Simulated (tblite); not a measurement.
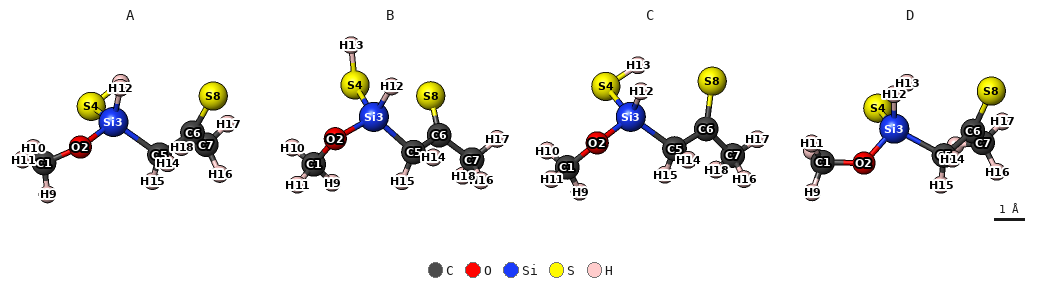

4 geometries from one relaxation of C₄H₁₀OS₂Si, in shuffled order. The picture is a ball-and-stick view, seen from a free direction.

These are results of tblite, GFN2-xTB geometry optimisation, gas phase, not measurements. 

Q: Put them in the order of the run, from the start to the converged end.

A: B, C, A, D. They are steps 0, 46, 98, 168, at +2.405 eV, +0.206 eV, +0.103 eV relative to the last. The energy falls by 2.405 eV in 168 geometry steps. S8 moves most after the best rigid fit: 2.26 Å. By element the largest moves are S 2.26 Å, H 2.02 Å, O 1.07 Å, C 0.78 Å, Si 0.48 Å. Among the contacts that change: S4–S8 2.616 → 4.326 Å, Si3–S8 2.950 → 3.522 Å, C6–S8 1.458 → 1.632 Å, O2–Si3 1.683 → 1.610 Å. Bond angles that change, for instance: C1–O2–Si3 115.0° → 128.2°, Si3–S4–H13 108.7° → 96.9°, O2–Si3–C5 113.7° → 102.5°. Among other motions, groups turn about C1–O2 by about 130°, O2–Si3 by about 105°, Si3–S4 by about 80°. Cost: 1.9 s on 1 thread of Intel(R) Xeon(R) Platinum 8488C, with other jobs on the host.
